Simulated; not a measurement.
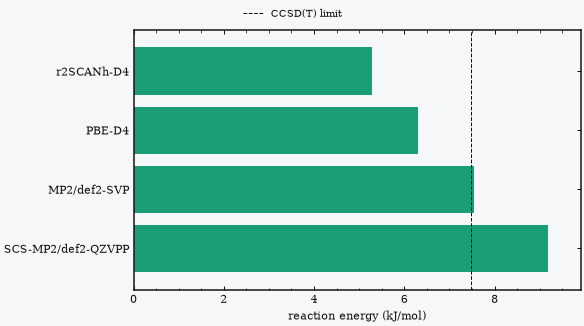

Electronic reaction energy of C₂H₉NSn (CC[NH][SnH3]) + CH₄Cl₂OSn ([CH3][Sn]([OH])([Cl])[Cl]) → C₃H₈Cl₂OSn (CC[O][Sn]([CH3])([Cl])[Cl]) + SnNH₅ ([NH2][SnH3]) (SMILES in brackets) at several levels (functionals in def2-TZVPP unless a basis is named), isolated molecules at PBE0-D4 triple-zeta geometries, minima by their frequencies, no zero-point or thermal terms. The line is frozen-core CCSD(T) at the basis limit (MP2 extrapolated from triple and quadruple zeta, plus CCSD(T) less MP2 in a smaller set). The distance of MP2/def2-SVP and SCS-MP2/def2-QZVPP to the limit includes basis error. Core potentials past Kr.

> Which level comes closest to the line (CCSD(T) limit), and which misses most?

Closest MP2/def2-SVP (7.5 kJ/mol), against 7.5 kJ/mol; farthest r2SCANh-D4 (5.3 kJ/mol).

> Give the values.

```
             level  kJ/mol  less CCSD(T) limit
        r2SCANh-D4     5.3                −2.2
            PBE-D4     6.3                −1.2
      MP2/def2-SVP     7.5                 0.1
SCS-MP2/def2-QZVPP     9.2                 1.7
     CCSD(T) limit     7.5                 0.0
```

Note: outer-core shells are correlated without core-valence functions, which makes the correlated values less sure; spin-orbit coupling is left out, and with Sn it can shift these values; one conformer of each flexible molecule.
